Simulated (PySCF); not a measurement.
# IrCl₆ (-3): NMR shieldings

Aim: compute the NMR shieldings of IrCl₆ (-3) (`[Cl][Ir-3]([Cl])([Cl])([Cl])([Cl])[Cl]`).

Computed with PySCF 2.14.0 and routines of our own; the level stands in each step. Atoms count from 0.

## 1. The starting structure

7 atoms, charge -3, multiplicity 1; geometry from: GFN2-xTB.

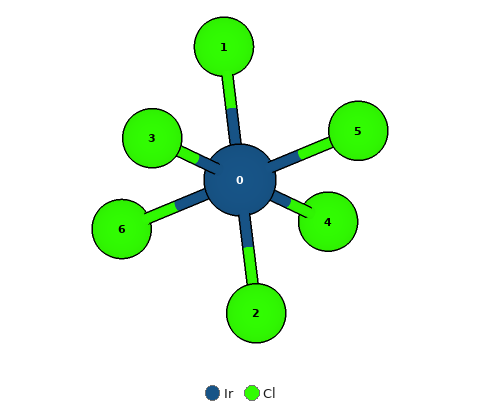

The starting geometry (iridium blue, chlorine green); sticks join atoms by distance alone.

## 2. NMR shieldings: PBE0/pcSseg-1 Ir:us-x2c-TZVPall-2c, spin–orbit

What the job is given:

```
{"job": {"xc": "PBE0", "basis": {"default": "pcSseg-1", "Ir": "us-x2c-TZVPall-2c"}, "rel": "so", "kind": "hnmr"}, "charge": -3, "multiplicity": 1}
Ir     0.001530    -0.001010    -0.000410
Cl    -0.018810    -0.009460     2.367630
Cl     0.017770     0.009300    -2.368630
Cl     2.369180     0.002920     0.018910
Cl    -2.367470     0.002260    -0.020280
Cl    -0.009560     2.365790     0.010970
Cl     0.007370    -2.369810    -0.008180
```

Method: PBE0/pcSseg-1 Ir:us-x2c-TZVPall-2c GIAO NMR shielding, X2C with spin-orbit coupling, screened-nuclear two-electron part, Gaussian nuclei, gas phase.

Started as:

```sh
$ OMP_NUM_THREADS=1 python heavy_run.py task.json out
```

The driver reads the jobs from task.json and runs them one after another.

Output:

```text
spin-free SCF
coarse grid: 46832 points
cycle   1  E = -20595.8390722513  dE =  3.921e-01  |g| = 2.931e+00  |ddm| = 3.365e+00
cycle   2  E = -20589.3886379411  dE =  6.450e+00  |g| = 6.949e+00  |ddm| = 7.520e+00
cycle   3  E = -20597.1152113870  dE = -7.727e+00  |g| = 4.031e-01  |ddm| = 6.208e+00
cycle   4  E = -20597.1200869075  dE = -4.876e-03  |g| = 3.489e-01  |ddm| = 7.790e-01
cycle   5  E = -20597.1480047992  dE = -2.792e-02  |g| = 2.765e-02  |ddm| = 3.871e-01
cycle   6  E = -20597.1481414803  dE = -1.367e-04  |g| = 8.338e-03  |ddm| = 3.401e-02
cycle   7  E = -20597.1481557868  dE = -1.431e-05  |g| = 2.120e-03  |ddm| = 9.472e-03
cycle   8  E = -20597.1481566468  dE = -8.600e-07  |g| = 5.910e-04  |ddm| = 2.043e-03
final grid: 86072 points
cycle   9  E = -20597.1380932736  dE = -1.939e-05  |g| = 1.844e-03  |ddm| = 2.695e-03
cycle  10  E = -20597.1380922665  dE =  1.007e-06  |g| = 2.622e-03  |ddm| = 2.897e-03
cycle  11  E = -20597.1380933513  dE = -1.085e-06  |g| = 1.026e-03  |ddm| = 2.664e-03
cycle  12  E = -20597.1380934966  dE = -1.453e-07  |g| = 2.141e-04  |ddm| = 6.850e-04
cycle  13  E = -20597.1380935058  dE = -9.160e-09  |g| = 3.516e-05  |ddm| = 2.277e-04
converged SCF energy = -20597.1380935058
two-component SCF
cycle   1  E = -20587.8077484179  dE = -2.059e+04  |FDS-SDF| = 3.815e+02
cycle   2  E = -20612.8440498805  dE = -2.504e+01  |FDS-SDF| = 1.594e+00
cycle   3  E = -20612.8517270845  dE = -7.677e-03  |FDS-SDF| = 8.374e-02
cycle   4  E = -20612.8534307190  dE = -1.704e-03  |FDS-SDF| = 5.299e-02
cycle   5  E = -20612.8540979633  dE = -6.672e-04  |FDS-SDF| = 3.172e-02
cycle   6  E = -20612.8546235367  dE = -5.256e-04  |FDS-SDF| = 1.646e-02
cycle   7  E = -20612.8552218033  dE = -5.983e-04  |FDS-SDF| = 7.254e-03
cycle   8  E = -20612.8552901413  dE = -6.834e-05  |FDS-SDF| = 1.123e-03
cycle   9  E = -20612.8552912338  dE = -1.093e-06  |FDS-SDF| = 4.210e-04
cycle  10  E = -20612.8552913636  dE = -1.298e-07  |FDS-SDF| = 1.361e-04
cycle  11  E = -20612.8552913756  dE = -1.210e-08  |FDS-SDF| = 4.470e-05
converged, E = -20612.8552913756

Field gradients (au) and densities at the nuclei (bohr^-3)
atom        Vxx        Vyy        Vzz        centre      nuclear mean
  0 Ir     0.0017     0.0091    -0.0108    1778029.801    1667730.771
  1 Cl    -1.0387    -1.0400     2.0787       2816.796       2816.744
  2 Cl    -1.0381    -1.0393     2.0774       2816.796       2816.744
  3 Cl    -1.0388    -1.0390     2.0777       2816.796       2816.744
  4 Cl    -1.0391    -1.0394     2.0785       2816.796       2816.745
  5 Cl    -1.0402    -1.0412     2.0814       2816.796       2816.745
  6 Cl    -1.0369    -1.0378     2.0747       2816.795       2816.744
without picture change
  0 Ir                          -0.0094                   4676674.530

Core orbital energies (eV)
atom   shell        mean    spread
  0 Ir 1s       -75989.045   0.000
  0 Ir 2s       -13315.861   0.000
  0 Ir 3s        -3120.455   0.000
  0 Ir 4s         -663.216   0.000
  0 Ir 5s          -88.405   0.000
  0 Ir 2p1/2    -12749.007   0.000
  0 Ir 2p3/2    -11126.341   0.000
  0 Ir 3p1/2     -2866.951   0.000
  0 Ir 3p3/2     -2509.694   0.000
  0 Ir 4p1/2      -555.918   0.000
  0 Ir 4p3/2      -471.103   0.001
  0 Ir 5p1/2       -54.247   0.000
  0 Ir 5p3/2       -40.416   0.002
  0 Ir 3d3/2     -2088.085   0.000
  0 Ir 3d5/2     -2011.156   0.001
  0 Ir 4d3/2      -295.255   0.001
  0 Ir 4d5/2      -279.281   0.051
  0 Ir 4f5/2       -54.057   0.144
  0 Ir 4f7/2       -50.966   0.200
  1 Cl 1s        -2763.669   0.000
  1 Cl 2s         -247.344   0.000
  1 Cl 2p1/2      -185.185   0.000
  1 Cl 2p3/2      -183.509   0.097
  2 Cl 1s        -2763.670   0.000
  2 Cl 2s         -247.345   0.000
  2 Cl 2p1/2      -185.186   0.000
  2 Cl 2p3/2      -183.510   0.097
  3 Cl 1s        -2763.672   0.000
  3 Cl 2s         -247.347   0.000
  3 Cl 2p1/2      -185.188   0.000
  3 Cl 2p3/2      -183.513   0.097
  4 Cl 1s        -2763.666   0.000
  4 Cl 2s         -247.341   0.000
  4 Cl 2p1/2      -185.182   0.000
  4 Cl 2p3/2      -183.507   0.097
  5 Cl 1s        -2763.669   0.000
  5 Cl 2s         -247.345   0.000
  5 Cl 2p1/2      -185.186   0.000
  5 Cl 2p3/2      -183.510   0.097
  6 Cl 1s        -2763.669   0.000
  6 Cl 2s         -247.344   0.000
  6 Cl 2p1/2      -185.185   0.000
  6 Cl 2p3/2      -183.509   0.096

vertical triplet (scalar unrestricted SCF): 1.997 eV

Shielding tensors (ppm)
atom      isotropic    diamagn.    paramagn.     s11        s22        s33       span
  0 Ir    -4784.70     8171.02   -12955.72   -4799.32   -4782.69   -4772.09      27.23
  1 Cl     1140.80     1124.67       16.13    1077.80    1171.50    1173.10      95.30
  2 Cl     1141.29     1124.67       16.62    1078.04    1172.36    1173.47      95.43
  3 Cl     1142.10     1124.66       17.44    1078.29    1173.97    1174.05      95.76
  4 Cl     1139.94     1124.68       15.27    1077.55    1170.87    1171.41      93.86
  5 Cl     1140.62     1124.67       15.95    1077.52    1171.71    1172.62      95.10
  6 Cl     1141.52     1124.67       16.85    1078.27    1172.57    1173.71      95.44
```

Run time: 16 min. Hardware: 1 thread of Arm Neoverse V2, shared host; peak memory 2.1 GiB.

From this job:

| quantity | value |
| --- | --- |
| energy from spin-orbit coupling | -15.7172 Eh |

## 3. NMR shieldings: PBE0/pcSseg-1 Ir:us-x2c-TZVPall-2c, spin-free

What the job is given:

```
{"job": {"xc": "PBE0", "basis": {"default": "pcSseg-1", "Ir": "us-x2c-TZVPall-2c"}, "rel": "sf", "kind": "hnmr"}, "charge": -3, "multiplicity": 1}
Ir     0.001530    -0.001010    -0.000410
Cl    -0.018810    -0.009460     2.367630
Cl     0.017770     0.009300    -2.368630
Cl     2.369180     0.002920     0.018910
Cl    -2.367470     0.002260    -0.020280
Cl    -0.009560     2.365790     0.010970
Cl     0.007370    -2.369810    -0.008180
```

Level: PBE0/pcSseg-1 Ir:us-x2c-TZVPall-2c GIAO NMR shielding, spin-free X2C, Gaussian nuclei, gas phase.

Output:

```text
spin-free SCF
coarse grid: 46832 points
cycle   1  E = -20595.8390722513  dE =  3.921e-01  |g| = 2.931e+00  |ddm| = 3.365e+00
cycle   2  E = -20589.3886379411  dE =  6.450e+00  |g| = 6.949e+00  |ddm| = 7.520e+00
cycle   3  E = -20597.1152113870  dE = -7.727e+00  |g| = 4.031e-01  |ddm| = 6.208e+00
cycle   4  E = -20597.1200869075  dE = -4.876e-03  |g| = 3.489e-01  |ddm| = 7.790e-01
cycle   5  E = -20597.1480047992  dE = -2.792e-02  |g| = 2.765e-02  |ddm| = 3.871e-01
cycle   6  E = -20597.1481414803  dE = -1.367e-04  |g| = 8.338e-03  |ddm| = 3.401e-02
cycle   7  E = -20597.1481557868  dE = -1.431e-05  |g| = 2.120e-03  |ddm| = 9.472e-03
cycle   8  E = -20597.1481566468  dE = -8.600e-07  |g| = 5.910e-04  |ddm| = 2.043e-03
final grid: 86072 points
cycle   9  E = -20597.1380932736  dE = -1.939e-05  |g| = 1.844e-03  |ddm| = 2.695e-03
cycle  10  E = -20597.1380922665  dE =  1.007e-06  |g| = 2.622e-03  |ddm| = 2.897e-03
cycle  11  E = -20597.1380933513  dE = -1.085e-06  |g| = 1.026e-03  |ddm| = 2.664e-03
cycle  12  E = -20597.1380934966  dE = -1.453e-07  |g| = 2.141e-04  |ddm| = 6.850e-04
cycle  13  E = -20597.1380935058  dE = -9.160e-09  |g| = 3.516e-05  |ddm| = 2.277e-04
converged SCF energy = -20597.1380935058
check of the scalar solution
cycle   1  E = -20597.1380935059  dE = -2.060e+04  |FDS-SDF| = 3.516e-05
cycle   2  E = -20597.1380935056  dE =  2.801e-10  |FDS-SDF| = 5.736e-05
converged, E = -20597.1380935056

Field gradients (au) and densities at the nuclei (bohr^-3)
atom        Vxx        Vyy        Vzz        centre      nuclear mean
  0 Ir     0.0018     0.0108    -0.0126    1767997.115    1657875.938
  1 Cl    -1.0680    -1.0692     2.1371       2816.809       2816.757
  2 Cl    -1.0673    -1.0685     2.1358       2816.809       2816.757
  3 Cl    -1.0680    -1.0682     2.1362       2816.808       2816.757
  4 Cl    -1.0683    -1.0685     2.1368       2816.809       2816.757
  5 Cl    -1.0694    -1.0703     2.1398       2816.809       2816.757
  6 Cl    -1.0660    -1.0669     2.1329       2816.808       2816.757
without picture change
  0 Ir                          -0.0101                   4677429.635

Core orbital energies (eV)
atom   shell        mean    spread
  0 Ir 1s       -76005.993   0.000
  0 Ir 2s       -13319.921   0.000
  0 Ir 3s        -3121.724   0.000
  0 Ir 4s         -663.562   0.000
  0 Ir 5s          -88.396   0.000
  0 Ir 2p       -11615.849   0.000
  0 Ir 3p        -2618.518   0.001
  0 Ir 4p         -496.858   0.002
  0 Ir 5p          -44.498   0.005
  0 Ir 3d        -2042.366   0.016
  0 Ir 4d         -285.741   0.130
  0 Ir 4f          -52.390   0.291
  1 Cl 1s        -2763.674   0.000
  1 Cl 2s         -247.346   0.000
  1 Cl 2p         -184.070   0.148
  2 Cl 1s        -2763.674   0.000
  2 Cl 2s         -247.347   0.000
  2 Cl 2p         -184.071   0.148
  3 Cl 1s        -2763.677   0.000
  3 Cl 2s         -247.350   0.000
  3 Cl 2p         -184.074   0.148
  4 Cl 1s        -2763.671   0.000
  4 Cl 2s         -247.344   0.000
  4 Cl 2p         -184.067   0.148
  5 Cl 1s        -2763.674   0.000
  5 Cl 2s         -247.347   0.000
  5 Cl 2p         -184.071   0.148
  6 Cl 1s        -2763.674   0.000
  6 Cl 2s         -247.346   0.000
  6 Cl 2p         -184.070   0.148

Shielding tensors (ppm)
atom      isotropic    diamagn.    paramagn.     s11        s22        s33       span
  0 Ir   -10471.99     9413.62   -19885.61  -10491.63  -10469.98  -10454.35      37.28
  1 Cl     1216.36     1142.18       74.18    1092.43    1277.82    1278.83     186.40
  2 Cl     1216.80     1142.18       74.62    1092.58    1278.76    1279.06     186.48
  3 Cl     1217.70     1142.18       75.52    1092.68    1280.12    1280.29     187.61
  4 Cl     1215.47     1142.19       73.28    1092.37    1276.80    1277.25     184.88
  5 Cl     1216.27     1142.18       74.09    1092.18    1278.05    1278.58     186.40
  6 Cl     1216.82     1142.18       74.63    1092.72    1278.47    1279.27     186.55
```

Wall time 3.3 min (1 thread of Arm Neoverse V2, shared host); peak memory 1.5 GiB.

## 4. NMR shieldings: PBE0/pcSseg-1 Ir:us-x2c-TZVPall-2c in water, spin–orbit

What the job is given:

```
{"job": {"xc": "PBE0", "basis": {"default": "pcSseg-1", "Ir": "us-x2c-TZVPall-2c"}, "rel": "so", "solvent": "water", "kind": "hnmr"}, "charge": -3, "multiplicity": 1}
Ir     0.001530    -0.001010    -0.000410
Cl    -0.018810    -0.009460     2.367630
Cl     0.017770     0.009300    -2.368630
Cl     2.369180     0.002920     0.018910
Cl    -2.367470     0.002260    -0.020280
Cl    -0.009560     2.365790     0.010970
Cl     0.007370    -2.369810    -0.008180
```

Level: PBE0/pcSseg-1 Ir:us-x2c-TZVPall-2c GIAO NMR shielding, X2C with spin-orbit coupling, screened-nuclear two-electron part, Gaussian nuclei, IEF-PCM water.

Output:

```text
spin-free SCF
coarse grid: 46832 points
cycle   1  E = -20596.4536214644  dE = -2.222e-01  |g| = 2.941e+00  |ddm| = 3.365e+00
cycle   2  E = -20589.9833060739  dE =  6.470e+00  |g| = 6.953e+00  |ddm| = 7.651e+00
cycle   3  E = -20597.7505918230  dE = -7.767e+00  |g| = 4.150e-01  |ddm| = 6.227e+00
cycle   4  E = -20597.7687555125  dE = -1.816e-02  |g| = 2.573e-01  |ddm| = 6.509e-01
cycle   5  E = -20597.7832085553  dE = -1.445e-02  |g| = 2.342e-02  |ddm| = 2.908e-01
cycle   6  E = -20597.7833065140  dE = -9.796e-05  |g| = 3.501e-03  |ddm| = 2.353e-02
cycle   7  E = -20597.7833076460  dE = -1.132e-06  |g| = 1.794e-03  |ddm| = 3.976e-03
final grid: 86072 points
cycle   8  E = -20597.7732353553  dE = -1.669e-05  |g| = 4.601e-03  |ddm| = 5.683e-03
cycle   9  E = -20597.7732176369  dE =  1.772e-05  |g| = 1.129e-02  |ddm| = 1.148e-02
cycle  10  E = -20597.7732389092  dE = -2.127e-05  |g| = 3.771e-04  |ddm| = 7.950e-03
cycle  11  E = -20597.7732389168  dE = -7.640e-09  |g| = 2.526e-04  |ddm| = 5.629e-04
cycle  12  E = -20597.7732389305  dE = -1.372e-08  |g| = 3.454e-05  |ddm| = 2.444e-04
cycle  13  E = -20597.7732389308  dE = -2.765e-10  |g| = 2.158e-06  |ddm| = 3.301e-05
converged SCF energy = -20597.7732389308
two-component SCF
cycle   1  E = -20588.4428803169  dE = -2.059e+04  |FDS-SDF| = 3.815e+02
cycle   2  E = -20613.4790626985  dE = -2.504e+01  |FDS-SDF| = 1.594e+00
cycle   3  E = -20613.4865811161  dE = -7.518e-03  |FDS-SDF| = 8.360e-02
cycle   4  E = -20613.4881733219  dE = -1.592e-03  |FDS-SDF| = 5.310e-02
cycle   5  E = -20613.4887979410  dE = -6.246e-04  |FDS-SDF| = 3.104e-02
cycle   6  E = -20613.4892848154  dE = -4.869e-04  |FDS-SDF| = 1.566e-02
cycle   7  E = -20613.4898182562  dE = -5.334e-04  |FDS-SDF| = 6.514e-03
cycle   8  E = -20613.4898722879  dE = -5.403e-05  |FDS-SDF| = 9.624e-04
cycle   9  E = -20613.4898730689  dE = -7.811e-07  |FDS-SDF| = 3.179e-04
cycle  10  E = -20613.4898731537  dE = -8.479e-08  |FDS-SDF| = 9.247e-05
cycle  11  E = -20613.4898731606  dE = -6.858e-09  |FDS-SDF| = 3.507e-05
converged, E = -20613.4898731606

Field gradients (au) and densities at the nuclei (bohr^-3)
atom        Vxx        Vyy        Vzz        centre      nuclear mean
  0 Ir     0.0018     0.0090    -0.0108    1778031.262    1667732.142
  1 Cl    -0.9844    -0.9858     1.9703       2816.833       2816.782
  2 Cl    -0.9840    -0.9852     1.9691       2816.833       2816.782
  3 Cl    -0.9849    -0.9850     1.9700       2816.833       2816.781
  4 Cl    -0.9846    -0.9850     1.9696       2816.834       2816.782
  5 Cl    -0.9859    -0.9870     1.9729       2816.834       2816.782
  6 Cl    -0.9826    -0.9837     1.9664       2816.833       2816.781
without picture change
  0 Ir                          -0.0094                   4676678.385

Core orbital energies (eV)
atom   shell        mean    spread
  0 Ir 1s       -76000.499   0.000
  0 Ir 2s       -13327.317   0.000
  0 Ir 3s        -3131.913   0.000
  0 Ir 4s         -674.675   0.000
  0 Ir 5s          -99.868   0.000
  0 Ir 2p1/2    -12760.463   0.000
  0 Ir 2p3/2    -11137.798   0.000
  0 Ir 3p1/2     -2878.408   0.000
  0 Ir 3p3/2     -2521.151   0.000
  0 Ir 4p1/2      -567.377   0.000
  0 Ir 4p3/2      -482.562   0.001
  0 Ir 5p1/2       -65.706   0.000
  0 Ir 5p3/2       -51.884   0.002
  0 Ir 3d3/2     -2099.542   0.000
  0 Ir 3d5/2     -2022.614   0.000
  0 Ir 4d3/2      -306.712   0.001
  0 Ir 4d5/2      -290.740   0.052
  0 Ir 4f5/2       -65.515   0.143
  0 Ir 4f7/2       -62.425   0.198
  1 Cl 1s        -2775.202   0.000
  1 Cl 2s         -258.879   0.000
  1 Cl 3s          -20.700   0.000
  1 Cl 2p1/2      -196.719   0.000
  1 Cl 2p3/2      -195.044   0.090
  2 Cl 1s        -2775.202   0.000
  2 Cl 2s         -258.879   0.000
  2 Cl 3s          -20.700   0.000
  2 Cl 2p1/2      -196.719   0.000
  2 Cl 2p3/2      -195.045   0.090
  3 Cl 1s        -2775.204   0.000
  3 Cl 2s         -258.881   0.000
  3 Cl 3s          -20.702   0.000
  3 Cl 2p1/2      -196.721   0.000
  3 Cl 2p3/2      -195.046   0.090
  4 Cl 1s        -2775.200   0.000
  4 Cl 2s         -258.877   0.000
  4 Cl 3s          -20.696   0.000
  4 Cl 2p1/2      -196.717   0.000
  4 Cl 2p3/2      -195.042   0.090
  5 Cl 1s        -2775.202   0.000
  5 Cl 2s         -258.879   0.000
  5 Cl 3s          -20.703   0.000
  5 Cl 2p1/2      -196.720   0.000
  5 Cl 2p3/2      -195.045   0.091
  6 Cl 1s        -2775.202   0.000
  6 Cl 2s         -258.879   0.000
  6 Cl 3s          -20.698   0.000
  6 Cl 2p1/2      -196.719   0.000
  6 Cl 2p3/2      -195.044   0.090

Shielding tensors (ppm)
atom      isotropic    diamagn.    paramagn.     s11        s22        s33       span
  0 Ir    -3881.21     8173.31   -12054.52   -3896.30   -3879.41   -3867.93      28.36
  1 Cl     1139.99     1124.35       15.65    1074.30    1172.00    1173.67      99.37
  2 Cl     1140.54     1124.34       16.19    1074.57    1172.93    1174.12      99.55
  3 Cl     1141.38     1124.34       17.04    1074.85    1174.61    1174.67      99.82
  4 Cl     1139.10     1124.35       14.75    1074.03    1171.37    1171.90      97.87
  5 Cl     1139.76     1124.35       15.41    1074.01    1172.15    1173.11      99.10
  6 Cl     1140.85     1124.34       16.50    1074.80    1173.27    1174.46      99.66
```

It took 14 min on 1 thread of Arm Neoverse V2, shared host; peak memory 2.1 GiB.

From this job:

| quantity | value |
| --- | --- |
| energy from spin-orbit coupling | -15.7166 Eh |

## 5. Shieldings side by side

| run | Ir0 | Cl5 | Cl4 | Cl1 | Cl3 | Cl2 | Cl6 | time |
| --- | --- | --- | --- | --- | --- | --- | --- | --- |
| step 2, PBE0/pcSseg-1 Ir:us-x2c-TZVPall-2c, spin–orbit | -4784.7 | 1140.6 | 1139.9 | 1140.8 | 1142.1 | 1141.3 | 1141.5 | 16 min |
| step 3, PBE0/pcSseg-1 Ir:us-x2c-TZVPall-2c, spin-free | -10472.0 | 1216.3 | 1215.5 | 1216.4 | 1217.7 | 1216.8 | 1216.8 | 3.3 min |
| step 4, PBE0/pcSseg-1 Ir:us-x2c-TZVPall-2c in water, spin–orbit | -3881.2 | 1139.8 | 1139.1 | 1140.0 | 1141.4 | 1140.5 | 1140.8 | 14 min |

## 6. Results

| quantity | value |
| --- | --- |
| energy from spin-orbit coupling (step 2, PBE0/pcSseg-1 Ir:us-x2c-TZVPall-2c, spin–orbit) | -15.7172 Eh |
| shieldings (step 2, PBE0/pcSseg-1 Ir:us-x2c-TZVPall-2c, spin–orbit) | Ir0 -4784.7, Cl1 1140.8, Cl2 1141.3, Cl3 1142.1, Cl4 1139.9, Cl5 1140.6, Cl6 1141.5 ppm |
| shieldings (step 3, PBE0/pcSseg-1 Ir:us-x2c-TZVPall-2c, spin-free) | Ir0 -10472.0, Cl1 1216.4, Cl2 1216.8, Cl3 1217.7, Cl4 1215.5, Cl5 1216.3, Cl6 1216.8 ppm |
| energy from spin-orbit coupling (step 4, PBE0/pcSseg-1 Ir:us-x2c-TZVPall-2c in water, spin–orbit) | -15.7166 Eh |
| shieldings (step 4, PBE0/pcSseg-1 Ir:us-x2c-TZVPall-2c in water, spin–orbit) | Ir0 -3881.2, Cl1 1140.0, Cl2 1140.5, Cl3 1141.4, Cl4 1139.1, Cl5 1139.8, Cl6 1140.8 ppm |

**Reading.** In steps 2, 3 the highest level lies above zero, so the outer electrons are held by the basis. A contracted two-component basis is stiff near heavy nuclei, so the absolute shieldings of the heavy atoms from it are rough. A continuum can't give the shift that close solvent molecules cause at an ion. Ir0 moves most between the runs, by 6591 ppm; the labels say what changes from run to run. The geometry comes from tight binding, which is rough for metal atoms, and these values hang on it.
